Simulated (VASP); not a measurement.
# Al2Pt (Fm-3m): a series in biaxial strain in the (111) plane

Wanted: the elastic response of Al2Pt to biaxial strain in the (111) plane, with a fit that predicts a row left out.

Calculated with VASP 6.6.1; PBEsol; plane waves and PAW (Pt, Al); cell typed or built by script, in the first sound run; inputs show where later runs differ.

## (1) The structure

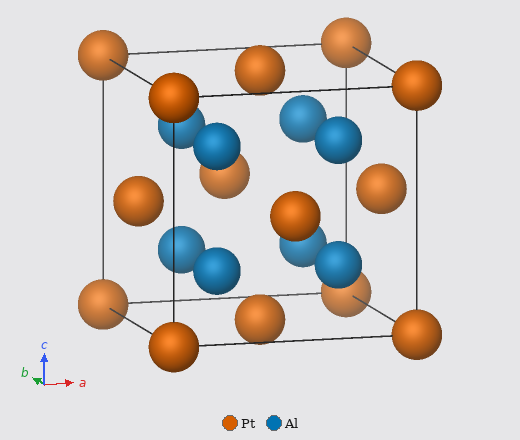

The cell as given, slightly off an axis (platinum orange, aluminium blue). This picture shows the conventional cell, with its axes. Some periodic images of atoms are drawn too.

## (2) Relax the crystal, PBEsol

The series starts from the cell that this level prefers, so that zero strain is near zero stress.

This step took 2 runs in a row; the last is shown.

Level: PBEsol; plane waves and PAW (Pt, Al); cell typed or built by script.

INCAR

```
SYSTEM = Al2Pt
PREC = Accurate
ENCUT = 450
EDIFF = 1E-07
NELM = 120
ISMEAR = 1
SIGMA = 0.15
LREAL = .FALSE.
ALGO = Normal
GGA = PS
NBANDS = 14
LASPH = .TRUE.
LORBIT = 11
LWAVE = .FALSE.
LCHARG = .FALSE.
KPAR = 8
IBRION = 2
NSW = 40
ISIF = 3
EDIFFG = -0.005
POTIM = 0.4
```

POSCAR

```
Al2Pt
1.0
    0.0000000000      2.9479416082      2.9479416082
    2.9479416082      0.0000000000      2.9479416082
    2.9479416082      2.9479416082      0.0000000000
Pt Al
1 2
Direct
    0.0000000000      0.0000000000      0.0000000000
    0.2500000000      0.2500000000      0.2500000000
    0.7500000000      0.7500000000      0.7500000000
```

KPOINTS

```
Automatic mesh
0
Gamma
15 15 15
0 0 0
```

PAW data sets: Pt and Al (PBE family, release 64).

Command:

```
$ mpirun -np 8 vasp_std
```

Log:

```text
[banner, memory and clock lines left out]
running    8 mpi-ranks, on    1 nodes
[...]
|                                                                             |
|           W    W    AA    RRRRR   N    N  II  N    N   GGGG   !!!           |
|           W    W   A  A   R    R  NN   N  II  NN   N  G    G  !!!           |
|           W    W  A    A  R    R  N N  N  II  N N  N  G       !!!           |
|           W WW W  AAAAAA  RRRRR   N  N N  II  N  N N  G  GGG   !            |
|           WW  WW  A    A  R   R   N   NN  II  N   NN  G    G                |
|           W    W  A    A  R    R  N    N  II  N    N   GGGG   !!!           |
|                                                                             |
|     For optimal performance we recommend to set                             |
|       NCORE = 2 up to number-of-cores-per-socket                            |
|     NCORE specifies how many cores store one orbital (NPAR=cpu/NCORE).      |
|     This setting can greatly improve the performance of VASP for DFT.       |
[...]
|     You enforced a specific xc type in the INCAR file but a different       |
|     [... a line on the potential file left out ...]
|     I HOPE YOU KNOW WHAT YOU ARE DOING!                                     |
|                                                                             |

 LDA part: xc-table for (Slater+PW92), standard interpolation
 POSCAR, INCAR and KPOINTS ok, starting setup
[...]
entering main loop
       N       E                     dE             d eps       ncg     rms          rms(c)
DAV:   1     0.415247915887E+02    0.41525E+02   -0.61029E+03  3472   0.857E+02
DAV:   2    -0.170053512823E+02   -0.58530E+02   -0.51996E+02  4026   0.162E+02
DAV:   3    -0.184052041018E+02   -0.13999E+01   -0.13900E+01  4358   0.242E+01
DAV:   4    -0.184164292164E+02   -0.11225E-01   -0.11224E-01  3920   0.257E+00
[...]
DAV:  11    -0.177641382002E+02    0.45313E-05   -0.15470E-05  4134   0.384E-02    0.808E-03
DAV:  12    -0.177641382486E+02   -0.48384E-07   -0.14470E-06  3846   0.816E-03    0.190E-03
DAV:  13    -0.177641381655E+02    0.83089E-07   -0.35214E-07  3960   0.551E-03
   1 F= -.17764138E+02 E0= -.17763622E+02  d E =-.177641E+02
[...]
reached required accuracy - stopping structural energy minimisation
```

It took 6 s on 8 MPI ranks of Intel Xeon 6975P-C (Granite Rapids), shared host; peak memory 1.7 GiB.

The logs omit lines about the potential files and the build; timing stands in the text.

Parts of OUTCAR (step 2):

```text
  Total        0.0019696      0.0019696      0.0019696     -0.0000000      0.0000000     -0.0000000
  in kB        0.0615876      0.0615876      0.0615876     -0.0000000      0.0000000     -0.0000000
  external PRESSURE =       0.0615876 kB  Pullay stress =       0.0000000 kB

 POSITION                                       TOTAL-FORCE (eV/Angst)
 -----------------------------------------------------------------------------------
      0.00000      0.00000      0.00000         0.000000     -0.000000     -0.000000
      1.47397      1.47397      1.47397        -0.000000     -0.000000     -0.000000
      4.42191      4.42191      4.42191         0.000000      0.000000      0.000000
 -----------------------------------------------------------------------------------
    total drift:                                0.000000     -0.000000     -0.000000

  FREE ENERGIE OF THE ION-ELECTRON SYSTEM (eV)
  ---------------------------------------------------
  free  energy   TOTEN  =       -17.7641381655 eV

  energy  without entropy=      -17.7625894499  energy(sigma->0) =      -17.76362193

 reached required accuracy - stopping structural energy minimisation

[... 3 further parts left out ...]
[key lines of the parts left out:]
E-fermi :   7.8828
```

Numbers from this step:

* energy(sigma→0) of the program: -17.7636 eV
* stress, compression positive: 0.01 along [111], 0.01 across it (mean), GPa
* volume: 51.237 Å³
* ionic steps: 1

## (3) Strain along the normal, PBEsol

One member in full: the plane is strained by 0.5 %, and the strain along the normal is moved by secant steps until the normal stress is under 0.012 GPa or five steps are spent; the atoms relax at each step.

This step took 3 runs, each at a new trial strain with the atoms of the one before; the last is shown.

Level: PBEsol; plane waves and PAW (Pt, Al); cell typed or built by script.

Edit INCAR of step 2 so:

```diff
@@ -15,7 +15,7 @@
 LCHARG = .FALSE.
-KPAR = 8
-IBRION = 2
-NSW = 40
-ISIF = 3
-EDIFFG = -0.005
-POTIM = 0.4
+KPAR = 2
+IBRION = 1
+NSW = 25
+ISIF = 2
+EDIFFG = -0.004
+POTIM = 0.3
```

POSCAR

```
Al2Pt
1.0
   -0.0213024040      2.9413789130      2.9413789130
    2.9413789130     -0.0213024040      2.9413789130
    2.9413789130      2.9413789130     -0.0213024040
Pt Al
1 2
Direct
    0.0000000000      0.0000000000      0.0000000000
    0.2510370441      0.2510370441      0.2510370441
    0.7489629559      0.7489629559      0.7489629559
```

KPOINTS is that of step 2.

Command:

```
$ mpirun -np 2 vasp_std
```

Log:

```text
[banner, memory and clock lines left out]
running    2 mpi-ranks, on    1 nodes
[...]
[... a notice as in an earlier step ...]

 LDA part: xc-table for (Slater+PW92), standard interpolation
 POSCAR, INCAR and KPOINTS ok, starting setup
[...]
entering main loop
       N       E                     dE             d eps       ncg     rms          rms(c)
DAV:   1     0.406615442857E+02    0.40662E+02   -0.61140E+03 10048   0.859E+02
DAV:   2    -0.170220918418E+02   -0.57684E+02   -0.51336E+02 11602   0.161E+02
DAV:   3    -0.184014643160E+02   -0.13794E+01   -0.13671E+01 12538   0.240E+01
DAV:   4    -0.184125357316E+02   -0.11071E-01   -0.11070E-01 11032   0.253E+00
[...]
DAV:  11    -0.177628055799E+02    0.46035E-05   -0.15822E-05 11798   0.388E-02    0.813E-03
DAV:  12    -0.177628056451E+02   -0.65211E-07   -0.14685E-06 10898   0.820E-03    0.186E-03
DAV:  13    -0.177628055621E+02    0.83030E-07   -0.34832E-07 11384   0.548E-03
   1 F= -.17762806E+02 E0= -.17762383E+02  d E =-.177628E+02
 BRION: g(F)=  0.647E-05 g(S)=  0.000E+00
[...]
N       E                     dE             d eps       ncg     rms          rms(c)
DAV:   1    -0.177628110979E+02   -0.54528E-05   -0.21889E-05 10442   0.310E-02    0.195E-03
DAV:   2    -0.177628110898E+02    0.81252E-08   -0.48099E-07 12536   0.471E-03
   2 F= -.17762811E+02 E0= -.17762389E+02  d E =-.552773E-05
 BRION: g(F)=  0.369E-05 g(S)=  0.000E+00 retain N=  1 mean eig= 4.08
 eig:   4.082
[...]
N       E                     dE             d eps       ncg     rms          rms(c)
DAV:   1    -0.177628180861E+02   -0.69882E-05   -0.20630E-04 10262   0.951E-02    0.614E-03
DAV:   2    -0.177628180086E+02    0.77463E-07   -0.44976E-06 12476   0.144E-02    0.310E-03
DAV:   3    -0.177628178882E+02    0.12037E-06   -0.34208E-07 11242   0.409E-03    0.768E-04
DAV:   4    -0.177628178934E+02   -0.51210E-08   -0.25839E-08  6100   0.112E-03
   3 F= -.17762818E+02 E0= -.17762399E+02  d E =-.680356E-05
 BRION: g(F)=  0.256E-08 g(S)=  0.000E+00 retain N=  1 mean eig= 3.98
 eig:   3.978
 reached required accuracy - stopping structural energy minimisation
```

Run time: 67 s. Hardware: 2 MPI ranks; peak memory 0.64 GiB; 2.2 min of CPU time.

OUTCAR, selected parts (step 3):

```text
  Total       -0.1819290     -0.1819290     -0.1819290      0.0910395      0.0910395      0.0910395
  in kB       -5.6654871     -5.6654871     -5.6654871      2.8350787      2.8350787      2.8350787
  external PRESSURE =      -5.6654871 kB  Pullay stress =       0.0000000 kB

 POSITION                                       TOTAL-FORCE (eV/Angst)
 -----------------------------------------------------------------------------------
      0.00000      0.00000     -0.00000         0.000000     -0.000000     -0.000000
      1.47216      1.47216      1.47216        -0.000121     -0.000121     -0.000121
      4.38929      4.38929      4.38929         0.000121      0.000121      0.000121
 -----------------------------------------------------------------------------------
    total drift:                                0.000000     -0.000000     -0.000000

  FREE ENERGIE OF THE ION-ELECTRON SYSTEM (eV)
  ---------------------------------------------------
  free  energy   TOTEN  =       -17.7628178934 eV

  energy  without entropy=      -17.7615606467  energy(sigma->0) =      -17.76239881

[... 1 part as in an earlier step ...]

[... 3 further parts left out ...]
[key lines of the parts left out:]
E-fermi :   7.8341
```

Numbers from this step:

```
energy(sigma→0) of the program : -17.7624 eV
stress, compression positive   : 0.00 along [111], -0.85 across it (mean), GPa
ionic steps                    : 3
```

## (4) The table

The other members went through these steps as far as the tables show, with the same cutoff and, step by step, the same mesh; 28 runs are not shown. The session took 1.1 core hours (wall time by ranks) on a shared machine.

```
in-plane strain (%)  strain along the normal (%)  in-plane stress, tension positive (GPa)  energy above the unstrained row (meV/atom)
             -2.000                        2.326                                   -3.716                                       7.709
             -1.500                        1.717                                   -2.812                                       4.268
             -1.000                        1.150                                   -1.837                                       1.811
             -0.500                        0.598                                   -0.862                                       0.422
                  0                        0.000                                   -0.006                                       0.000
              0.500                       -0.584                                    0.850                                       0.408
              1.000                       -1.115                                        ?                                           ?
              1.500                       -1.616                                    2.780                                       4.120
              2.000                       -2.107                                    3.752                                       7.545
```

## (5) Stress from the known rows

A least-squares parabola through the 8 rows shown, with e the strain in %: stress = 0.004092 e² + 1.858 e − 0.006359 (GPa), r.m.s. residual 0.040 GPa.

At e = 1 this predicts 1.856 GPa.

## (6) Prediction against calculation

The calculation gives 1.797 GPa, so the prediction is 0.059 GPa too high, within twice the residual of the fit.

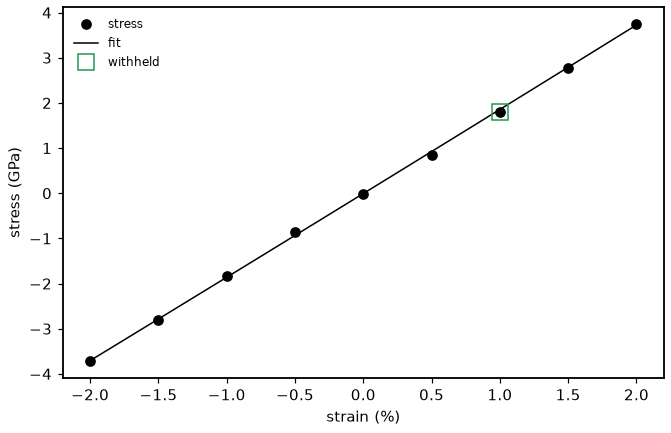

The rows, the fit and the withheld row.

Slopes at zero strain, from cubics through all rows: strain ratio -1.141, stress over strain 180 GPa.

## (7) What came out

- error of the predicted stress: 0.059 GPa
- ratio of normal to in-plane strain: -1.141
- biaxial modulus: 180 GPa

In words: As a check, the curvature of the energy gives 170 GPa for the same modulus (energy per volume = M × strain²), 6 % from the slope of the stress. These are static values: temperature and zero-point motion are left out. In a metal the slopes also depend on mesh and smearing, which were held through the series.

[Lines on the potential files, build, host, timing and source positions are cut from VASP's logs without a mark.]

[Logs are printed without paths, hosts, clocks, repeated set-up lines and the standing remarks that a program may print on its own settings, such as how far it seeks lower states.]

[Hosts, paths, dates, database ids (printed as entryN), source tags and the programs' standing remarks are cut or masked in the printed files.]

[In band tables of VASP the shares of atoms and orbitals are scaled to a sum of 1 inside the atoms' spheres.]
